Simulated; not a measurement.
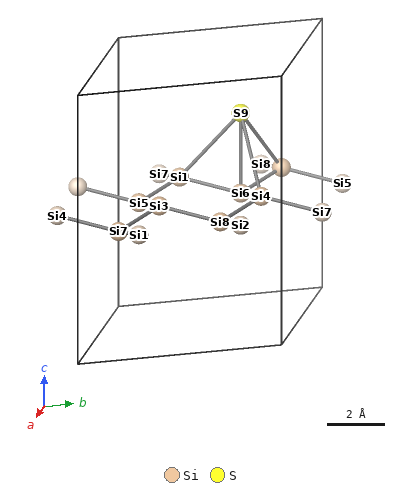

The structure (ball-and-stick view of the cell of the calculation, with the vacuum cut short, seen slightly off an axis; neighbours outside the cell are drawn fainter; atoms are numbered from 1 in the order of the input). An atom can appear more than once, as a periodic image.

Single-point calculation of Si8S (part 1 of 2)

Si8S (slab, 9 atoms in the cell), computed with DFT PBE+D3(BJ), scalar-relativistic, plane waves, PAW, PAW set soft_1, spin-polarised.

Figures and captions count atoms from 1; the log counts them from 0 in places.

## Input file
```yaml
crystal:
  lattice:
    - [7.6950509495, 0.0, 0.0]
    - [-3.8475254748, 6.6641096057, 0.0]
    - [0.0, 0.0, 17.7707979143]
  atoms:
    - { symbol: Si, position: [0.1666666667, 0.3333333333, 0.2515811578] }
    - { symbol: Si, position: [0.1666666667, 0.8333333333, 0.2515811578] }
    - { symbol: Si, position: [0.6666666667, 0.3333333333, 0.2515811578] }
    - { symbol: Si, position: [0.6666666667, 0.8333333333, 0.2515811578] }
    - { symbol: Si, position: [0.3333333333, 0.1666666667, 0.2250883736] }
    - { symbol: Si, position: [0.3333333333, 0.6666666667, 0.2250883736] }
    - { symbol: Si, position: [0.8333333333, 0.1666666667, 0.2250883736] }
    - { symbol: Si, position: [0.8333333333, 0.6666666667, 0.2250883736] }
    - { symbol: S, position: [0.3333333333, 0.6666666667, 0.3922613913], spin: 2.0 }
basis:
  ecutwfc: 420
kpoints:
  mp_grid: { grid: [6, 6, 1] }
hamiltonian:
  xc: pbe
  pseudopotentials: { kind: paw, paw: { folder: soft_1 } }
  dispersion: d3bj
scf:
  occupations: { method: gaussian, width: 0.1 }
output:
  forces: true
  eigenvalues: true
  populations: true
  write_density: true
  write_potential: true
  elf: true
  volumetric_format: npy
magnetization:
  spin_polarized: true
efield:
  axis: 3
  dipole_correction: true
  ramp_width: 0.04
```

Machine: 1 thread of Arm Neoverse V1, 24 GiB of memory available, shared host.

Command:
```bash
dft run input.yaml --threads 1 --pin off --max-ram 3072MiB --backend cpu --events-out ev --progress --plain --runs-dir out
```

## The program's output
```
Engine: dft, aarch64-unknown-linux-gnu
Pseudopotentials: kind: paw
Pseudopotential: Si, paw, valence charge 4, recommended cutoff 420 eV (normal), [file]
Pseudopotential: S, paw, valence charge 6, recommended cutoff 420 eV (normal), [file]
Functional definition: PBE
  parameter kappa = 0.804
  parameter beta = 0.06672455060314922
  exchange = pbe_x(kappa = kappa, mu = beta*pi^2/3)
  correlation = pbe_c(beta = beta)
Crystal: 9 atoms, lattice volume = 911.298 Å³
Basis set: ecut = 420 eV, 17825 PW (Γ), exchange–correlation on 108×108×240 points (8 copies of the dense FFT grid, shifted against one another)
Bands: 29, of which v1, the nominal top of the filled ones, is band 19 counted from 1 (18 counted from 0)
Symmetry: 6 space group operations
k-points: 7 of 36 (time reversal used)
Non-local potential: Si, projectors of the file, l = 0: 2, l = 1: 2, l = 2: 1
Non-local potential: S, projectors of the file, l = 0: 2, l = 1: 2, l = 2: 1
PAW form: soft (Blöchl's): semilocal exchange-correlation on the pseudo side does not see the compensation charge
PAW one-centre angular grid: Si, 110 points (default); XC on 64 Gauss nodes
PAW one-centre angular grid: S, 110 points (default); XC on 64 Gauss nodes
Initial density: superposition of atomic densities (neutral atoms: chi_scale 0, normalization atom)
Starting moments: Σ|m| = 2 μB on 1 of 9 sites
Initial wavefunctions: pseudopotential atomic-orbital guess
Functional: x = pbe(κ = 0.804, μ = 0.2195149727645171), c = pbe(β = 0.06672455060314922)
SCF iter   1: F=—  HF=-5984.277889 eV  |F-HF|=—  |Δ(HF+E_count)|=         —  Δρ=1.24e-2 (↑1.03e-2 ↓1.24e-2)  dr2=4.60e0  dr2_m=2.22e-1  M=0.851 μB ∫|m|=1.110 μB  β_m=0.30  ethr=3.10e-3  p=0.000 e·Å  D=1.51e-9 V/Å  ΔV_dip=-0.00 eV  dr2_dipole=2.14e-1  V_vac-E_F(+/−)=6.20/6.20 eV  ⟨swp⟩=14.2  Hψ=3260  notcnv=0
efield: sawtooth ramp at fractional position 0.7887 (placed from the atoms, in the widest stretch of the axis that holds none; the zero of the levels goes with the place), width 0.0400; the density the first Hamiltonian is built on has a dipole p = 0.000 e·Å; the dipole correction subtracts the counter field D = 1.51e-9 V/Å, which shifts the + side's vacuum level by -0.00 eV against the − side's; the planar-averaged density in the ramp window peaks in size at 3.6e-8 e/Å³
preconditioner: auto → LDOS  [metal: Δε(μ)=0.042 eV  Ē_g=7.289 eV  σ=0.100 eV  W_gap=0.23  n_scr=50 (ndim 8)  ℏωp=7.6 eV  f_vac=0.638  D(μ)=7.09/eV (n_scr^D=36)]
spin=Collinear: LDOS preconditioning applied to the charge; magnetization (m = ρ↑ − ρ↓) channel mixes plain (no charge-response kernel on spin).
SCF iter   2: F=—  HF=-5983.789410 eV  |F-HF|=—  |Δ(HF+E_count)|=   4.88e-1  Δρ=1.01e-2 (↑7.08e-3 ↓1.01e-2)  dr2=3.15e0  dr2_m=1.90e-1  M=0.456 μB ∫|m|=0.888 μB  β_m=0.30  ethr=3.10e-3  p=-0.062 e·Å  D=-1.24e-2 V/Å  ΔV_dip=0.22 eV  dr2_dipole=2.86e-1  V_vac-E_F(+/−)=6.13/5.91 eV  ⟨swp⟩=2.1  Hψ=659  notcnv=0  defer=5  κ⁻¹=1.0e0(r=1)
SCF iter   3: F=—  HF=-5983.443002 eV  |F-HF|=—  |Δ(HF+E_count)|=   3.46e-1  Δρ=7.03e-3 (↑3.06e-3 ↓7.03e-3)  dr2=1.73e0  dr2_m=1.28e-1  M=0.280 μB ∫|m|=0.771 μB  β_m=0.30  ethr=3.10e-3  p=-0.156 e·Å  D=-3.09e-2 V/Å  ΔV_dip=0.55 eV  dr2_dipole=2.42e-1  V_vac-E_F(+/−)=6.01/5.46 eV  ⟨swp⟩=3.0  Hψ=708  notcnv=0  defer=5  κ⁻¹=5.4e-2(r=2)
SCF iter   4: F=—  HF=-5983.361206 eV  |F-HF|=—  |Δ(HF+E_count)|=   8.18e-2  Δρ=4.16e-3 (↑1.74e-3 ↓4.16e-3)  dr2=4.76e-1  dr2_m=6.04e-2  M=0.313 μB ∫|m|=0.739 μB  β_m=0.30  ethr=3.10e-3  p=-0.254 e·Å  D=-5.04e-2 V/Å  ΔV_dip=0.90 eV  dr2_dipole=7.08e-2  V_vac-E_F(+/−)=5.93/5.04 eV  ⟨swp⟩=1.4  Hψ=518  notcnv=0  defer=36  κ⁻¹=3.4e-3(r=3)
SCF iter   5: F=—  HF=-5983.343594 eV  |F-HF|=—  |Δ(HF+E_count)|=   1.76e-2  Δρ=2.47e-3 (↑1.74e-3 ↓2.47e-3)  dr2=6.31e-2  dr2_m=3.09e-2  M=0.319 μB ∫|m|=0.712 μB  β_m=0.30  ethr=1.25e-3  p=-0.322 e·Å  D=-6.39e-2 V/Å  ΔV_dip=1.14 eV  dr2_dipole=6.36e-3  V_vac-E_F(+/−)=5.88/4.74 eV  ⟨swp⟩=2.1  Hψ=435  notcnv=0  defer=38  κ⁻¹=3.2e-3(r=4)
SCF iter   6: F=—  HF=-5983.357612 eV  |F-HF|=—  |Δ(HF+E_count)|=   1.40e-2  Δρ=2.05e-3 (↑1.53e-3 ↓2.05e-3)  dr2=1.93e-2  dr2_m=2.62e-2  M=0.211 μB ∫|m|=0.639 μB  β_m=0.30  ethr=1.66e-4  p=-0.335 e·Å  D=-6.65e-2 V/Å  ΔV_dip=1.18 eV  dr2_dipole=2.39e-3  V_vac-E_F(+/−)=5.88/4.69 eV  ⟨swp⟩=2.1  Hψ=645  notcnv=0  defer=39  κ⁻¹=3.8e-4(r=5)
SCF iter   7: F=—  HF=-5983.371697 eV  |F-HF|=—  |Δ(HF+E_count)|=   1.41e-2  Δρ=1.78e-3 (↑1.39e-3 ↓1.78e-3)  dr2=1.29e-2  dr2_m=2.03e-2  M=0.151 μB ∫|m|=0.573 μB  β_m=0.30  ethr=5.07e-5  p=-0.338 e·Å  D=-6.72e-2 V/Å  ΔV_dip=1.19 eV  dr2_dipole=1.52e-3  V_vac-E_F(+/−)=5.89/4.69 eV  ⟨swp⟩=1.1  Hψ=368  notcnv=0  defer=39  κ⁻¹=2.1e-4(r=6)
SCF iter   8: F=—  HF=-5983.382045 eV  |F-HF|=—  |Δ(HF+E_count)|=   1.03e-2  Δρ=1.43e-3 (↑1.23e-3 ↓1.43e-3)  dr2=4.11e-3  dr2_m=1.45e-2  M=0.119 μB ∫|m|=0.516 μB  β_m=0.30  ethr=3.41e-5  p=-0.343 e·Å  D=-6.81e-2 V/Å  ΔV_dip=1.21 eV  dr2_dipole=4.94e-4  V_vac-E_F(+/−)=5.90/4.69 eV  ⟨swp⟩=1.2  Hψ=382  notcnv=0  defer=39  κ⁻¹=2.6e-5(r=7)
SCF iter   9: F=—  HF=-5983.390008 eV  |F-HF|=—  |Δ(HF+E_count)|=   7.96e-3  Δρ=1.19e-3 (↑1.09e-3 ↓1.19e-3)  dr2=1.43e-3  dr2_m=1.07e-2  M=0.092 μB ∫|m|=0.461 μB  β_m=0.30  ethr=1.08e-5  p=-0.346 e·Å  D=-6.88e-2 V/Å  ΔV_dip=1.22 eV  dr2_dipole=1.55e-4  V_vac-E_F(+/−)=5.90/4.68 eV  ⟨swp⟩=1.9  Hψ=460  notcnv=0  defer=39  κ⁻¹=8.5e-6(r=8)
SCF iter  10: F=—  HF=-5983.396068 eV  |F-HF|=—  |Δ(HF+E_count)|=   6.06e-3  Δρ=9.71e-4 (↑9.51e-4 ↓9.71e-4)  dr2=6.51e-5  dr2_m=7.70e-3  M=0.077 μB ∫|m|=0.413 μB  β_m=0.30  ethr=3.77e-6  p=-0.348 e·Å  D=-6.91e-2 V/Å  ΔV_dip=1.23 eV  dr2_dipole=8.49e-6  V_vac-E_F(+/−)=5.91/4.69 eV  ⟨swp⟩=2.1  Hψ=649  notcnv=0  defer=39  κ⁻¹=2.4e-6(r=8)
SCF iter  11: F=—  HF=-5983.400548 eV  |F-HF|=—  |Δ(HF+E_count)|=   4.48e-3  Δρ=8.31e-4 (↑8.31e-4 ↓8.30e-4)  dr2=1.04e-5  dr2_m=5.76e-3  M=0.062 μB ∫|m|=0.369 μB  β_m=0.30  ethr=1.71e-7  p=-0.350 e·Å  D=-6.95e-2 V/Å  ΔV_dip=1.23 eV  dr2_dipole=6.47e-7  V_vac-E_F(+/−)=5.92/4.69 eV  ⟨swp⟩=3.1  Hψ=804  notcnv=0  defer=39  κ⁻¹=5.3e-6(r=8)
SCF iter  12: F=—  HF=-5983.403971 eV  |F-HF|=—  |Δ(HF+E_count)|=   3.42e-3  Δρ=7.29e-4 (↑7.07e-4 ↓7.29e-4)  dr2=6.44e-5  dr2_m=4.30e-3  M=0.051 μB ∫|m|=0.328 μB  β_m=0.45  ethr=2.73e-8  p=-0.350 e·Å  D=-6.95e-2 V/Å  ΔV_dip=1.23 eV  dr2_dipole=8.30e-6  V_vac-E_F(+/−)=5.93/4.69 eV  ⟨swp⟩=3.3  Hψ=924  notcnv=0  defer=39
Mixer restart at iter 12: flushing history
spin-set hold released at iteration 12 (site moments contracting): the magnetisation degrees of freedom join the quasi-Newton model from the next iteration; the mixer history was flushed
SCF iter  13: F=—  HF=-5983.407789 eV  |F-HF|=—  |Δ(HF+E_count)|=   3.82e-3  Δρ=5.89e-4 (↑5.62e-4 ↓5.89e-4)  dr2=1.07e-4  dr2_m=2.76e-3  M=0.039 μB ∫|m|=0.273 μB  β_m=0.53  ethr=2.73e-8  p=-0.350 e·Å  D=-6.96e-2 V/Å  ΔV_dip=1.24 eV  dr2_dipole=1.17e-5  V_vac-E_F(+/−)=5.93/4.70 eV  ⟨swp⟩=4.1  Hψ=1022  notcnv=0  defer=39
density mixer auto → msr1: a metal under ldos (density of states about μ 0.68 of a free-electron gas's, 50 screened modes)
SCF iter  14: F=—  HF=-5983.414708 eV  |F-HF|=—  |Δ(HF+E_count)|=   6.92e-3  Δρ=1.60e-4 (↑1.60e-4 ↓1.20e-4)  dr2=2.02e-4  dr2_m=1.57e-4  M=0.007 μB ∫|m|=0.084 μB  β_m=0.68  ethr=2.73e-8  p=-0.353 e·Å  D=-7.02e-2 V/Å  ΔV_dip=1.25 eV  dr2_dipole=2.47e-5  V_vac-E_F(+/−)=5.95/4.70 eV  ⟨swp⟩=5.0  Hψ=1288  notcnv=0  defer=39
SCF iter  15: F=—  HF=-5983.415207 eV  |F-HF|=—  |Δ(HF+E_count)|=   4.99e-4  Δρ=7.91e-5 (↑5.90e-5 ↓7.91e-5)  dr2=2.62e-5  dr2_m=3.72e-5  M=-0.000 μB ∫|m|=0.036 μB  β_m=0.84  ethr=2.73e-8  p=-0.352 e·Å  D=-7.00e-2 V/Å  ΔV_dip=1.24 eV  dr2_dipole=4.21e-7  V_vac-E_F(+/−)=5.95/4.71 eV  ⟨swp⟩=3.8  Hψ=1042  notcnv=0  defer=39
SCF iter  16: F=—  HF=-5983.415352 eV  |F-HF|=—  |Δ(HF+E_count)|=   1.45e-4  Δρ=4.93e-5 (↑4.93e-5 ↓2.51e-5)  dr2=5.41e-5  dr2_m=9.32e-6  M=0.000 μB ∫|m|=0.020 μB  β_m=0.74  ethr=2.73e-8  p=-0.353 e·Å  D=-7.01e-2 V/Å  ΔV_dip=1.25 eV  dr2_dipole=4.72e-6  V_vac-E_F(+/−)=5.95/4.71 eV  ⟨swp⟩=3.0  Hψ=893  notcnv=0  defer=39
SCF iter  17: F=—  HF=-5983.415376 eV  |F-HF|=—  |Δ(HF+E_count)|=   2.36e-5  Δρ=2.51e-5 (↑2.51e-5 ↓1.90e-5)  dr2=1.10e-5  dr2_m=3.54e-6  M=0.000 μB ∫|m|=0.013 μB  β_m=0.87  ethr=2.73e-8  p=-0.352 e·Å  D=-6.99e-2 V/Å  ΔV_dip=1.24 eV  dr2_dipole=1.60e-6  V_vac-E_F(+/−)=5.95/4.71 eV  ⟨swp⟩=3.6  Hψ=895  notcnv=0  defer=39
SCF iter  18: F=—  HF=-5983.415387 eV  |F-HF|=—  |Δ(HF+E_count)|=   1.10e-5  Δρ=1.31e-5 (↑1.26e-5 ↓1.31e-5)  dr2=3.25e-6  dr2_m=1.19e-6  M=0.000 μB ∫|m|=0.008 μB  β_m=0.89  ethr=2.73e-8  p=-0.352 e·Å  D=-7.00e-2 V/Å  ΔV_dip=1.24 eV  dr2_dipole=3.37e-8  V_vac-E_F(+/−)=5.95/4.71 eV  ⟨swp⟩=2.0  Hψ=635  notcnv=0  defer=39
SCF iter  19: F=—  HF=-5983.415392 eV  |F-HF|=—  |Δ(HF+E_count)|=   4.59e-6  Δρ=6.66e-6 (↑3.58e-6 ↓6.66e-6)  dr2=8.66e-7  dr2_m=1.75e-7  M=-0.000 μB ∫|m|=0.004 μB  β_m=0.86  ethr=8.55e-9  p=-0.352 e·Å  D=-7.00e-2 V/Å  ΔV_dip=1.24 eV  dr2_dipole=3.61e-8  V_vac-E_F(+/−)=5.95/4.71 eV  ⟨swp⟩=3.6  Hψ=865  notcnv=0  defer=39
SCF iter  20: F=—  HF=-5983.415392 eV  |F-HF|=—  |Δ(HF+E_count)|=   4.61e-7  Δρ=3.51e-6 (↑2.11e-6 ↓3.51e-6)  dr2=1.70e-7  dr2_m=6.13e-8  M=-0.000 μB ∫|m|=0.002 μB  β_m=0.93  ethr=2.28e-9  p=-0.352 e·Å  D=-7.00e-2 V/Å  ΔV_dip=1.24 eV  dr2_dipole=1.28e-8  V_vac-E_F(+/−)=5.95/4.71 eV  ⟨swp⟩=2.0  Hψ=634  notcnv=0  defer=39
SCF iter  21: F=—  HF=-5983.415392 eV  |F-HF|=—  |Δ(HF+E_count)|=   2.86e-7  Δρ=1.56e-6 (↑1.56e-6 ↓7.36e-7)  dr2=3.68e-8  dr2_m=9.45e-9  M=-0.000 μB ∫|m|=0.001 μB  β_m=0.90  ethr=2.63e-10  p=-0.352 e·Å  D=-7.00e-2 V/Å  ΔV_dip=1.24 eV  dr2_dipole=8.39e-10  V_vac-E_F(+/−)=5.95/4.71 eV  ⟨swp⟩=23.9  Hψ=4127  notcnv=0
SCF iter  22: F=—  HF=-5983.415392 eV  |F-HF|=—  |Δ(HF+E_count)|=   4.38e-8  Δρ=5.99e-7 (↑5.88e-7 ↓5.99e-7)  dr2=1.49e-8  dr2_m=2.27e-9  M=-0.000 μB ∫|m|=0.000 μB  β_m=0.81  ethr=9.68e-11  p=-0.352 e·Å  D=-7.00e-2 V/Å  ΔV_dip=1.24 eV  dr2_dipole=1.84e-9  V_vac-E_F(+/−)=5.95/4.71 eV  ⟨swp⟩=10.6  Hψ=2740  notcnv=0
SCF iter  23: F=—  HF=-5983.415392 eV  |F-HF|=—  |Δ(HF+E_count)|=   1.07e-8  Δρ=3.52e-7 (↑3.52e-7 ↓3.00e-7)  dr2=9.41e-10  dr2_m=8.43e-10  M=-0.000 μB ∫|m|=0.000 μB  β_m=0.91  ethr=3.91e-11  p=-0.352 e·Å  D=-7.00e-2 V/Å  ΔV_dip=1.24 eV  dr2_dipole=1.64e-11  V_vac-E_F(+/−)=5.95/4.71 eV  ⟨swp⟩=9.6  Hψ=2547  notcnv=0
SCF iter  24: F=—  HF=-5983.415392 eV  |F-HF|=—  |Δ(HF+E_count)|=   4.40e-9  Δρ=1.41e-7 (↑1.17e-7 ↓1.41e-7)  dr2=1.48e-10  dr2_m=1.26e-10  M=0.000 μB ∫|m|=0.000 μB  β_m=0.95  ethr=2.48e-12  p=-0.352 e·Å  D=-7.00e-2 V/Å  ΔV_dip=1.24 eV  dr2_dipole=3.21e-12  V_vac-E_F(+/−)=5.95/4.71 eV  ⟨swp⟩=9.0  Hψ=2348  notcnv=0
SCF iter  25: F=-5983.415392 eV  HF=-5983.415392 eV  |F-HF|=7.37e-11  |Δ(HF+E_count)|=  7.35e-10  Δρ=7.40e-8 (↑7.40e-8 ↓6.30e-8)  dr2=6.08e-11  dr2_m=3.47e-11  M=0.000 μB ∫|m|=0.000 μB  ethr=1.00e-12  p=-0.352 e·Å  D=-7.00e-2 V/Å  ΔV_dip=1.24 eV  dr2_dipole=9.20e-14  V_vac-E_F(+/−)=5.95/4.71 eV  ⟨swp⟩=8.1  Hψ=2190  notcnv=0
SCF 1 converged in 25 iterations: F = -5983.415392 eV  dr2 = 6.08e-11
  greatest PAW one-centre occupation: 0.876 electrons in one spin orbital (limit 2), on the S atom at site 8 (counted from 0), in its partial waves of l = 0
```

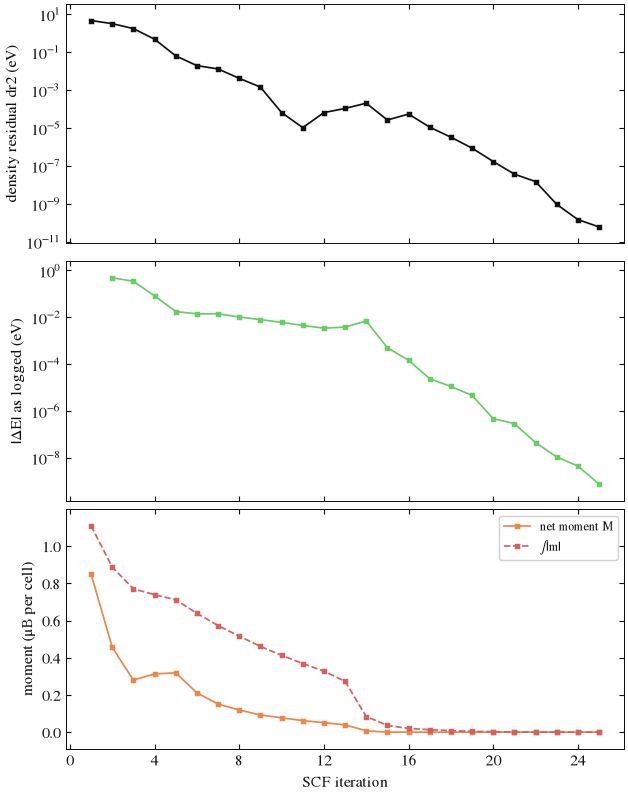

Convergence of the self-consistent field: density residual dr2, size of the energy change and magnetic moment against the SCF iteration. The residual falls unevenly and jumps up by a factor of two or more 2 times on the way down. The net moment goes from 0.9 to 0.0 μB per cell, and ∫|m| falls to zero.

Time and hardware: the PBE+D3(BJ) single point behind this (9 atoms in its input) took 99 s of wall time on one thread of Arm Neoverse V1. The machine was shared with other jobs. The program was a development build.
